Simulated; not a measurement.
# Sc2WS6: one candidate of a structure search, part 2 of 4

Where does this trial cell of Sc2WS6 go when cell and atoms are let free?

DFT PBE, scalar-relativistic, plane waves, PAW. The steps go on from the part before.

### 3 Coarse relaxation

File input.yaml:

```yaml
crystal:
  lattice:
    - [0.0, 4.59967434, 4.59967434]
    - [4.59967434, 0.0, 4.59967434]
    - [4.59967434, 4.59967434, 0.0]
  atoms:
    - { symbol: Sc, position: [0.25, 0.25, 0.25] }
    - { symbol: Sc, position: [0.75, 0.75, 0.75] }
    - { symbol: W, position: [0.0, 0.0, 0.0] }
    - { symbol: S, position: [0.75773107, 0.24226893, 0.24226893] }
    - { symbol: S, position: [0.24226893, 0.75773107, 0.24226893] }
    - { symbol: S, position: [0.24226893, 0.24226893, 0.75773107] }
    - { symbol: S, position: [0.24226893, 0.75773107, 0.75773107] }
    - { symbol: S, position: [0.75773107, 0.24226893, 0.75773107] }
    - { symbol: S, position: [0.75773107, 0.75773107, 0.24226893] }
basis:
  ecutwfc: 420
kpoints:
  mp_grid: { grid: [4, 4, 4] }
hamiltonian:
  xc: pbe
scf:
  occupations: { method: gaussian, width: 0.1 }
  lower_state_search: "off"
output:
  forces: true
  stress: true
  eigenvalues: true
relax:
  adjacent_minimum: "off"
  f_tol: 0.04
  max_steps: 70
  cell: { stress_tol: 0.4 }
```

Launch:

```console
$ dft run input.yaml --threads 1 --pin off --max-ram 2048MiB --backend cpu --events-out ev --progress --plain --runs-dir out
```

Log:

```text
Warning: RAYON_NUM_THREADS=1 ignored (pool sized by the plan → 1); use --threads N
Engine: dft, aarch64-unknown-linux-gnu
Pseudopotentials: kind: paw
Pseudopotential: Sc, paw, valence charge 11, recommended cutoff 420 eV (normal), Sc.paw
Pseudopotential: W, paw, valence charge 14, recommended cutoff 420 eV (normal), W.paw
Pseudopotential: S, paw, valence charge 6, recommended cutoff 420 eV (normal), S.paw
Functional definition: PBE
  parameter kappa = 0.804
  parameter beta = 0.06672455060314922
  exchange = pbe_x(kappa = kappa, mu = beta*pi^2/3)
  correlation = pbe_c(beta = beta)
Crystal: 9 atoms, lattice volume = 194.631 Å³
Basis set: ecut = 420 eV, 3839 PW (Γ), exchange–correlation on 90×90×90 points (8 copies of the dense FFT grid, shifted against one another)
Bands: 45, of which v1, the nominal top of the filled ones, is band 36 counted from 1 (35 counted from 0)
Symmetry: 48 space group operations
Space group: Fm-3m (ITA 225), of the structure as read, at distance tolerance 5.8e-5 Å
k-points: 8 of 64
Non-local potential: Sc, projectors of the file, l = 0: 3, l = 1: 2, l = 2: 3, l = 3: 1
Non-local potential: W, projectors of the file, l = 0: 3, l = 1: 2, l = 2: 2, l = 3: 1
Non-local potential: S, projectors of the file, l = 0: 2, l = 1: 2, l = 2: 2
PAW form: soft (Blöchl's): semilocal exchange-correlation on the pseudo side does not see the compensation charge
PAW one-centre angular grid: Sc, 590 points (default); XC on 64 Gauss nodes
PAW one-centre angular grid: W, 590 points (default); XC on 64 Gauss nodes
PAW one-centre angular grid: S, 110 points (default); XC on 64 Gauss nodes
Initial density: superposition of atomic densities (neutral atoms: chi_scale 0, normalization atom), corrected by the library's trained network
Initial wavefunctions: pseudopotential atomic-orbital guess
Functional: x = pbe(κ = 0.804, μ = 0.2195149727645171), c = pbe(β = 0.06672455060314922)
SCF iter   1: F=—  HF=-20071.111029 eV  |F-HF|=—  |Δ(HF+E_count)|=         —  Δρ=4.20e-3  dr2=3.88e-2  ethr=1.77e-3  ⟨swp⟩=5.4  Hψ=1311  notcnv=0
preconditioner: auto → Kerker (q_TF=auto, 2.312 Å⁻¹)  [metal: Δε(μ)=0.050 eV  Ē_g=6.120 eV  σ=0.100 eV  W_gap=0.28  n_scr=50 (ndim 8)  ℏωp=18.4 eV  f_vac=0.001  D(μ)=3.42/eV (n_scr^D=14)]
SCF iter   2: F=—  HF=-20071.101377 eV  |F-HF|=—  |Δ(HF+E_count)|=   9.65e-3  Δρ=2.12e-3  dr2=8.52e-3  ethr=5.38e-5  ⟨swp⟩=1.6  Hψ=443  notcnv=0
SCF iter   3: F=—  HF=-20071.100164 eV  |F-HF|=—  |Δ(HF+E_count)|=   1.21e-3  Δρ=3.24e-4  dr2=3.80e-4  ethr=1.18e-5  ⟨swp⟩=2.2  Hψ=507  notcnv=0
SCF iter   4: F=—  HF=-20071.100116 eV  |F-HF|=—  |Δ(HF+E_count)|=   4.73e-5  Δρ=1.14e-4  dr2=7.45e-5  ethr=5.28e-7  ⟨swp⟩=2.1  Hψ=510  notcnv=0
SCF iter   5: F=—  HF=-20071.100128 eV  |F-HF|=—  |Δ(HF+E_count)|=   1.14e-5  Δρ=4.20e-5  dr2=8.42e-6  ethr=1.04e-7  ⟨swp⟩=2.0  Hψ=472  notcnv=0
SCF iter   6: F=—  HF=-20071.100130 eV  |F-HF|=—  |Δ(HF+E_count)|=   2.01e-6  Δρ=1.54e-5  dr2=9.16e-7  ethr=1.17e-8  ⟨swp⟩=2.0  Hψ=495  notcnv=0
SCF iter   7: F=-20071.100131 eV  HF=-20071.100131 eV  |F-HF|=7.40e-8  |Δ(HF+E_count)|=   9.04e-7  Δρ=4.33e-6  dr2=5.61e-8  ethr=1.39e-10  ⟨swp⟩=6.8  Hψ=1543  notcnv=0
SCF 1 converged in 7 iterations: F = -20071.100131 eV  dr2 = 5.61e-8
relax step   1: F+E_penalty+E_count = -20071.10013085 eV  Δ(F+E_penalty+E_count) = +0.000e0 eV  max|allowed force component| = 3.504e0 eV/Å  Δτ_max = 0.0000 Å  P = +4.730 GPa  Ω = 194.631 Å³  (7 SCF iters, dr2 threshold 1.00e-7 eV, accepted)
Crystal: 9 atoms, lattice volume = 182.547 Å³
Basis set: ecut = 420 eV, 3527 PW (Γ), exchange–correlation on 90×90×90 points (8 copies of the dense FFT grid, shifted against one another)
Initial density: handed on by an earlier stage of this run
Initial wavefunctions: those handed on with the density
iter 1 solved again at ethr=2.04e-3 eV; its pass at ethr=3.10e-3 eV (dr2=1.47e0 eV) is discarded
SCF iter   1: F=—  HF=-20072.826459 eV  |F-HF|=—  |Δ(HF+E_count)|=         —  Δρ=1.76e-2  dr2=1.48e0  ethr=2.04e-3  ⟨swp⟩=1.0  Hψ=1928  notcnv=0
preconditioner: auto → Kerker (q_TF=auto, 2.336 Å⁻¹)  [metal: Δε(μ)=0.020 eV  Ē_g=6.087 eV  σ=0.100 eV  W_gap=0.11  n_scr=50 (ndim 8)  ℏωp=19.0 eV  f_vac=0.000  D(μ)=11.91/eV (n_scr^D=136)]
SCF iter   2: F=—  HF=-20072.716592 eV  |F-HF|=—  |Δ(HF+E_count)|=   1.10e-1  Δρ=8.56e-3  dr2=3.34e-1  ethr=2.04e-3  ⟨swp⟩=2.0  Hψ=392  notcnv=0
SCF iter   3: F=—  HF=-20072.678777 eV  |F-HF|=—  |Δ(HF+E_count)|=   3.78e-2  Δρ=1.98e-3  dr2=2.06e-2  ethr=4.64e-4  ⟨swp⟩=1.8  Hψ=388  notcnv=0
SCF iter   4: F=—  HF=-20072.676659 eV  |F-HF|=—  |Δ(HF+E_count)|=   2.12e-3  Δρ=4.54e-4  dr2=1.07e-3  ethr=2.87e-5  ⟨swp⟩=1.9  Hψ=408  notcnv=0
SCF iter   5: F=—  HF=-20072.676686 eV  |F-HF|=—  |Δ(HF+E_count)|=   2.61e-5  Δρ=1.72e-4  dr2=9.44e-5  ethr=1.49e-6  ⟨swp⟩=2.1  Hψ=526  notcnv=0  defer=1
SCF iter   6: F=—  HF=-20072.676803 eV  |F-HF|=—  |Δ(HF+E_count)|=   1.17e-4  Δρ=4.82e-5  dr2=7.65e-6  ethr=1.31e-7  ⟨swp⟩=2.0  Hψ=509  notcnv=0  defer=1
SCF iter   7: F=-20072.676804 eV  HF=-20072.676805 eV  |F-HF|=1.32e-7  |Δ(HF+E_count)|=   2.01e-6  Δρ=9.93e-6  dr2=3.73e-7  ethr=1.25e-9  ⟨swp⟩=8.0  Hψ=1500  notcnv=0
SCF 2 converged in 7 iterations: F = -20072.676804 eV  dr2 = 3.73e-7
relax step   2: F+E_penalty+E_count = -20072.67680443 eV  Δ(F+E_penalty+E_count) = -1.577e0 eV  max|allowed force component| = 5.327e-1 eV/Å  Δτ_max = 0.1946 Å  P = -3.584 GPa  Ω = 182.547 Å³  energy of the carried Pulay correction = +1.373e-3 eV  (7 SCF iters, dr2 threshold 9.00e-7 eV, accepted)
Crystal: 9 atoms, lattice volume = 177.110 Å³
Basis set: ecut = 420 eV, 3479 PW (Γ), exchange–correlation on 90×90×90 points (8 copies of the dense FFT grid, shifted against one another)
iter 1 solved again at ethr=5.49e-5 eV; its pass at ethr=3.10e-3 eV (dr2=3.96e-2 eV) is discarded
SCF iter   1: F=—  HF=-20072.764008 eV  |F-HF|=—  |Δ(HF+E_count)|=         —  Δρ=2.95e-3  dr2=4.32e-2  ethr=5.49e-5  ⟨swp⟩=1.0  Hψ=1640  notcnv=0
preconditioner: auto → Kerker (q_TF=auto, 2.348 Å⁻¹)  [metal: Δε(μ)=0.050 eV  Ē_g=6.359 eV  σ=0.100 eV  W_gap=0.27  n_scr=50 (ndim 8)  ℏωp=19.3 eV  f_vac=0.000  D(μ)=8.63/eV (n_scr^D=64)]
SCF iter   2: F=—  HF=-20072.760316 eV  |F-HF|=—  |Δ(HF+E_count)|=   3.69e-3  Δρ=1.39e-3  dr2=1.05e-2  ethr=5.49e-5  ⟨swp⟩=1.0  Hψ=360  notcnv=0
SCF iter   3: F=—  HF=-20072.759006 eV  |F-HF|=—  |Δ(HF+E_count)|=   1.31e-3  Δρ=2.27e-4  dr2=2.09e-4  ethr=1.46e-5  ⟨swp⟩=2.0  Hψ=454  notcnv=0
SCF iter   4: F=—  HF=-20072.759103 eV  |F-HF|=—  |Δ(HF+E_count)|=   9.75e-5  Δρ=8.41e-5  dr2=1.91e-5  ethr=2.90e-7  ⟨swp⟩=2.0  Hψ=507  notcnv=0
SCF iter   5: F=—  HF=-20072.759106 eV  |F-HF|=—  |Δ(HF+E_count)|=   2.91e-6  Δρ=2.09e-5  dr2=1.22e-6  ethr=2.66e-8  ⟨swp⟩=2.1  Hψ=540  notcnv=0
SCF iter   6: F=-20072.759107 eV  HF=-20072.759107 eV  |F-HF|=3.08e-8  |Δ(HF+E_count)|=   6.34e-7  Δρ=6.16e-6  dr2=8.25e-8  ethr=1.25e-9  ⟨swp⟩=5.9  Hψ=1377  notcnv=0
SCF 3 converged in 6 iterations: F = -20072.759107 eV  dr2 = 8.25e-8
relax step   3: F+E_penalty+E_count = -20072.75910707 eV  Δ(F+E_penalty+E_count) = -8.230e-2 eV  max|allowed force component| = 1.835e-1 eV/Å  Δτ_max = 0.0022 Å  P = -0.890 GPa  Ω = 177.110 Å³  energy of the carried Pulay correction = +2.020e-3 eV  (6 SCF iters, dr2 threshold 9.00e-7 eV, accepted)
Crystal: 9 atoms, lattice volume = 175.903 Å³
iter 1 solved again at ethr=3.17e-6 eV; its pass at ethr=3.10e-3 eV (dr2=2.28e-3 eV) is discarded
SCF iter   1: F=—  HF=-20072.765302 eV  |F-HF|=—  |Δ(HF+E_count)|=         —  Δρ=6.73e-4  dr2=2.19e-3  ethr=3.17e-6  ⟨swp⟩=2.6  Hψ=1545  notcnv=0
preconditioner: auto → Kerker (q_TF=auto, 2.351 Å⁻¹)  [metal: Δε(μ)=0.039 eV  Ē_g=6.423 eV  σ=0.100 eV  W_gap=0.22  n_scr=50 (ndim 8)  ℏωp=19.4 eV  f_vac=0.000  D(μ)=7.84/eV (n_scr^D=64)]
SCF iter   2: F=—  HF=-20072.765083 eV  |F-HF|=—  |Δ(HF+E_count)|=   2.19e-4  Δρ=3.27e-4  dr2=4.62e-4  ethr=3.04e-6  ⟨swp⟩=1.5  Hψ=371  notcnv=0
SCF iter   3: F=—  HF=-20072.765121 eV  |F-HF|=—  |Δ(HF+E_count)|=   3.84e-5  Δρ=6.31e-5  dr2=1.24e-5  ethr=6.42e-7  ⟨swp⟩=2.1  Hψ=496  notcnv=0
iter 4 did not close the SCF: its close was put off for the readings that it lacked (scf_convergence_deferred on its scf_iter line)
SCF iter   4: F=-20072.765121 eV  HF=-20072.765121 eV  |F-HF|=2.02e-7  |Δ(HF+E_count)|=   3.59e-7  Δρ=1.92e-5  dr2=8.84e-7  ethr=1.73e-8  ⟨swp⟩=2.1  Hψ=501  notcnv=0
iter 5 did not close the SCF: its close was put off for the readings that it lacked (scf_convergence_deferred on its scf_iter line)
SCF iter   5: F=-20072.765121 eV  HF=-20072.765121 eV  |F-HF|=2.62e-8  |Δ(HF+E_count)|=   1.74e-7  Δρ=4.36e-6  dr2=3.84e-8  ethr=1.23e-9  ⟨swp⟩=2.1  Hψ=522  notcnv=0
SCF iter   6: F=-20072.765121 eV  HF=-20072.765121 eV  |F-HF|=2.19e-9  |Δ(HF+E_count)|=   2.99e-8  Δρ=1.11e-6  dr2=2.79e-9  ethr=5.33e-11  ⟨swp⟩=2.1  Hψ=1017  notcnv=0
SCF 4 converged in 6 iterations: F = -20072.765121 eV  dr2 = 2.79e-9
relax step   4: F+E_penalty+E_count = -20072.76512102 eV  Δ(F+E_penalty+E_count) = -6.014e-3 eV  max|allowed force component| = 1.493e-2 eV/Å  Δτ_max = 0.0055 Å  P = +0.058 GPa  Ω = 175.903 Å³  energy of the carried Pulay correction = +2.166e-3 eV  (6 SCF iters, dr2 threshold 9.00e-7 eV, accepted)
Initial wavefunctions: pseudopotential atomic-orbital guess (no wavefunctions were taken with the density)
iter 1 solved again at ethr=1.32e-7 eV; its pass at ethr=3.10e-3 eV (dr2=9.48e-5 eV) is discarded
SCF iter   1: F=—  HF=-20072.763238 eV  |F-HF|=—  |Δ(HF+E_count)|=         —  Δρ=1.22e-4  dr2=3.48e-6  ethr=1.32e-7  ⟨swp⟩=3.4  Hψ=2280  notcnv=0
preconditioner: auto → Kerker (q_TF=auto, 2.351 Å⁻¹)  [metal: Δε(μ)=0.040 eV  Ē_g=6.425 eV  σ=0.100 eV  W_gap=0.22  n_scr=50 (ndim 8)  ℏωp=19.4 eV  f_vac=0.000  D(μ)=7.76/eV (n_scr^D=64)]
SCF iter   2: F=—  HF=-20072.763358 eV  |F-HF|=—  |Δ(HF+E_count)|=   1.21e-4  Δρ=6.40e-5  dr2=9.35e-7  ethr=4.83e-9  ⟨swp⟩=2.2  Hψ=473  notcnv=0
SCF iter   3: F=—  HF=-20072.763359 eV  |F-HF|=—  |Δ(HF+E_count)|=   7.41e-7  Δρ=3.06e-6  dr2=1.06e-8  ethr=1.30e-9  ⟨swp⟩=2.9  Hψ=644  notcnv=0
iter 4 did not close the SCF: its close was put off for the readings that it lacked (scf_convergence_deferred on its scf_iter line)
SCF iter   4: F=-20072.763359 eV  HF=-20072.763359 eV  |F-HF|=8.48e-10  |Δ(HF+E_count)|=   1.13e-9  Δρ=6.72e-7  dr2=1.31e-9  ethr=1.47e-11  ⟨swp⟩=1.2  Hψ=364  notcnv=0
iter 5 did not close the SCF: its close was put off for the readings that it lacked (scf_convergence_deferred on its scf_iter line)
SCF iter   5: F=-20072.763359 eV  HF=-20072.763359 eV  |F-HF|=3.64e-11  |Δ(HF+E_count)|=  2.91e-11  Δρ=1.30e-7  dr2=7.55e-11  ethr=1.81e-12  ⟨swp⟩=1.9  Hψ=370  notcnv=0
SCF iter   6: F=-20072.763359 eV  HF=-20072.763359 eV  |F-HF|=1.09e-11  |Δ(HF+E_count)|=  3.64e-12  Δρ=3.07e-8  dr2=2.84e-12  ethr=1.00e-12  ⟨swp⟩=2.0  Hψ=885  notcnv=0
SCF 5 converged in 6 iterations: F = -20072.763359 eV  dr2 = 2.84e-12
relax step   5: F+E_penalty+E_count = -20072.76335903 eV  Δ(F+E_penalty+E_count) = +1.762e-3 eV  max|allowed force component| = 1.517e-2 eV/Å  Δτ_max = 0.0000 Å  P = +0.052 GPa  Ω = 175.903 Å³  stress off target by 5.25e-2 GPa  SCF on the basis re-selected at this cell (its energy is not comparable with the rows above)  (6 SCF iters)
basis re-selected at this cell: Δ(F+E_penalty+E_count) = +1.762e-3 eV, ΔP = -0.005 GPa vs the last step (what re-selecting the basis moved, of the pressure what is left beyond the Pulay correction that the steps carried, after the strain that the cell walked since its last selection, with what the two solves' SCF thresholds leave and, on support functions, any second-order correction that the steps lacked; it is no measure of the basis error at this ecutwfc). This SCF's stress stands 5.25e-2 GPa from its target on what of the cell is left free (relax.cell.stress_tol is 4.00e-1 GPa) and its largest allowed force component is 1.52e-2 eV/Å (relax.f_tol is 4.00e-2 eV/Å): within both
SCF converged after 6 iterations
Free energy (F): -20072.763359 eV
Harris-Foulkes:  -20072.763359 eV  (|F-HF|=1.09e-11)
Internal energy: -20072.724532 eV  (E = F + TS)
E sigma→0 (E₀):  -20072.743946 eV
Entropy (-TS):   -0.038827 eV (-4.314 meV/atom)
Fermi energy:    9.394040 eV
--- Per-component energies (eV) ---
  E_band       = -538.187594
  E_kinetic    = 1606.839967
  E_local      = -3546.124989  (includes V_loc(G=0)·N_el)
  E_nonlocal   = 335.136637
  E_hartree    = 1235.208374
  E_xc         = -1057.348494
  E_vxc        = -1020.417769  (∫ρ·V_xc dr)
  E_paw        = -14073.082604  (= ΣΔE_a)
  E_vpaw       = -384.038184  (= ΣTr[D̂ρ^β])
  E_aug_tail   = -0.000030  (compensation charges beyond the density's cutoff)
  E_ewald      = -4573.353394
  E_smearing   = -0.038827  (= −TS)
  E_closure    = 0.000000  (closes the sum)
  Σ components = -20072.763359   (vs F -20072.763359, Δ=0.00e0)
--- Forces (eV/Å), atoms counted from 1 ---
  atom   1  Sc    -0.00000000     0.00000000     0.00000000
  atom   2  Sc     0.00000000    -0.00000000    -0.00000000
  atom   3  W     -0.00000000    -0.00000000     0.00000000
  atom   4  S      0.01516728     0.00000000     0.00000000
  atom   5  S      0.00000000     0.01516728    -0.00000000
  atom   6  S      0.00000000     0.00000000     0.01516728
  atom   7  S     -0.01516728     0.00000000     0.00000000
  atom   8  S     -0.00000000    -0.01516728     0.00000000
  atom   9  S     -0.00000000    -0.00000000    -0.01516728
  max |Σ_I F_I| component: 2.08e-17 eV/Å
--- Stress (GPa, compression-positive) ---
        0.052490      -0.000000      -0.000000
        0.000000       0.052490       0.000000
        0.000000      -0.000000       0.052490
  P = ⅓ Tr σ = 0.0525 GPa (0.525 kbar)
--- Band table (eV; the first three rows and the last of 8) ---
  k-point 0: bands = ["-65.4430", "-42.0336", "-42.0330", "-29.7132", "-29.7132", "-29.7132", "-20.5784", "-20.5784", "-20.5784", "-20.5732", "-20.5732", "-20.5732", "-5.1547", "-2.9416", "-2.9416", "-2.9416", "-2.6236", "-2.6236", "2.5966", "3.6976", "3.6976", "3.6976", "4.6798", "4.6798", "4.6798", "6.1902", "6.1902", "7.8697", "7.8697", "7.8697", "8.9047", "8.9047", "8.9047", "9.4179", "9.4179", "9.4179", "9.5927", "9.5927", "9.7967", "9.7967", "9.7967", "10.2174", "10.2174", "10.2174", "10.2260"]
  k-point 1: bands = ["-65.4430", "-42.0335", "-42.0331", "-29.7132", "-29.7131", "-29.7131", "-20.5778", "-20.5776", "-20.5776", "-20.5741", "-20.5740", "-20.5740", "-4.9085", "-3.3905", "-3.0431", "-3.0431", "-2.5112", "-2.5112", "3.0924", "3.9395", "3.9713", "3.9713", "4.3081", "4.6134", "4.6134", "6.3870", "6.3870", "6.7468", "6.7468", "7.6992", "8.0843", "8.7939", "8.7939", "9.2607", "9.2607", "9.4254", "9.4577", "9.4577", "9.4864", "10.1687", "10.1687", "10.2023", "10.3745", "10.5011", "10.5011"]
  k-point 2: bands = ["-65.4430", "-42.0333", "-42.0333", "-29.7132", "-29.7132", "-29.7132", "-20.5761", "-20.5761", "-20.5759", "-20.5759", "-20.5758", "-20.5758", "-4.2824", "-4.1920", "-3.1124", "-3.1124", "-2.4312", "-2.4312", "3.3415", "3.9053", "4.2693", "4.2693", "5.0215", "5.0215", "5.2510", "5.2510", "5.3507", "5.7693", "7.0708", "7.0708", "8.0671", "8.0671", "8.5873", "8.7780", "9.3281", "9.3281", "9.6203", "9.6203", "9.8427", "10.0550", "10.0550", "10.1236", "10.2231", "10.6580", "10.6580"]
  k-point 7: bands = ["-65.4430", "-42.0333", "-42.0333", "-29.7132", "-29.7131", "-29.7131", "-20.5799", "-20.5798", "-20.5759", "-20.5759", "-20.5722", "-20.5722", "-4.1585", "-4.0162", "-3.1371", "-3.1371", "-2.8651", "-2.4507", "3.7752", "3.9593", "3.9593", "4.2669", "5.2436", "5.4027", "5.4027", "6.0148", "6.2370", "6.2408", "6.2705", "6.2705", "7.3881", "7.4672", "7.4672", "8.3147", "8.3240", "8.3240", "9.9827", "9.9827", "10.1401", "10.4841", "10.5660", "10.6556", "10.6731", "10.6731", "10.9721"]
--- Relaxed structure (4 steps of the walk, 4 accepted, 1 SCFs on fresh bases) ---
  F+E_penalty+E_count = -20072.76335903 eV   max|allowed force component| = 1.517e-2 eV/Å   (the final SCF, on the basis selected at the relaxed cell)
  cell:  # Å, volume = 175.9028 Å³
    - [6.369215041119487e-35, 4.447141428060381, 4.447141428060381]
    - [4.447141428060381, 2.7387624676813793e-34, 4.447141428060381]
    - [4.447141428060381, 4.447141428060381, -1.910764512335844e-35]
  atoms:
    - { symbol: Sc, position: [0.25, 0.25, 0.25] }
    - { symbol: Sc, position: [0.75, 0.75, 0.75] }
    - { symbol: W, position: [-3.195218116807218e-19, -9.79517684988442e-19, 1.0214221848809961e-18] }
    - { symbol: S, position: [0.7374092060320863, 0.2625907939679137, 0.26259079396791374] }
    - { symbol: S, position: [0.2625907939679137, 0.7374092060320863, 0.26259079396791374] }
    - { symbol: S, position: [0.2625907939679137, 0.2625907939679137, 0.7374092060320863] }
    - { symbol: S, position: [0.26259079396791385, 0.7374092060320862, 0.737409206032086] }
    - { symbol: S, position: [0.7374092060320862, 0.26259079396791385, 0.737409206032086] }
    - { symbol: S, position: [0.7374092060320863, 0.7374092060320863, 0.26259079396791374] }
```

Run time: 28 s. Hardware: 1 thread of Arm Neoverse V1, shared host; peak memory 0.46 GiB.

Step by step:

```csv
step,E - E(step 1) (eV/cell),largest force component (eV/Å),pressure (GPa),volume (Å³)
1,0.0000,3.5035,4.73,194.63
2,-1.5767,0.5327,-3.58,182.55
3,-1.6590,0.1835,-0.89,177.11
4,-1.6650,0.0149,0.06,175.90
5,-1.6632,0.0152,0.05,175.90
```

Step 1 is the start. Step 5 repeats the geometry before it on a plane-wave basis chosen anew for that cell, so its energy need not be comparable with the rows above.

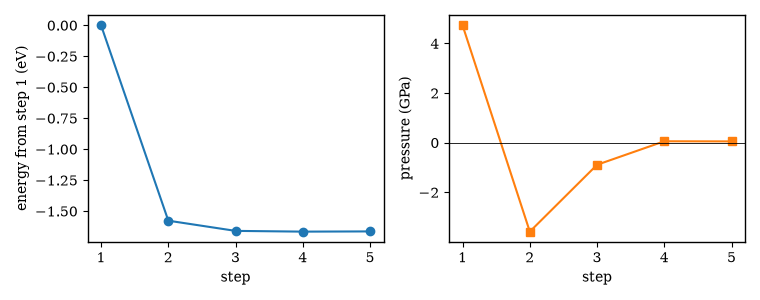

Energy and pressure along the relaxation.

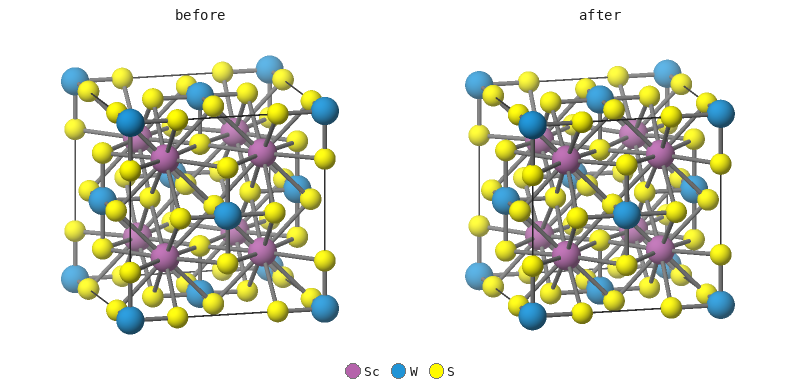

Before and after, at one scale.

Lengths and angles in the start's conventional setting:

|  | before | after | change |
| --- | --- | --- | --- |
| a (Å) | 9.199 | 8.894 | -3.3 % |
| b (Å) | 9.199 | 8.894 | -3.3 % |
| c (Å) | 9.199 | 8.894 | -3.3 % |
| volume (Å³/atom) | 21.63 | 19.54 | -9.6 % |
| shortest distance (Å) | 2.229 | 2.336 | +4.8 % |
| space group (0.01 Å) | Fm-3m | Fm-3m | same |

Forces and stress were held to the start's 48 operations: a distortion of lower symmetry was not tested.

[end of part 2 of 4]
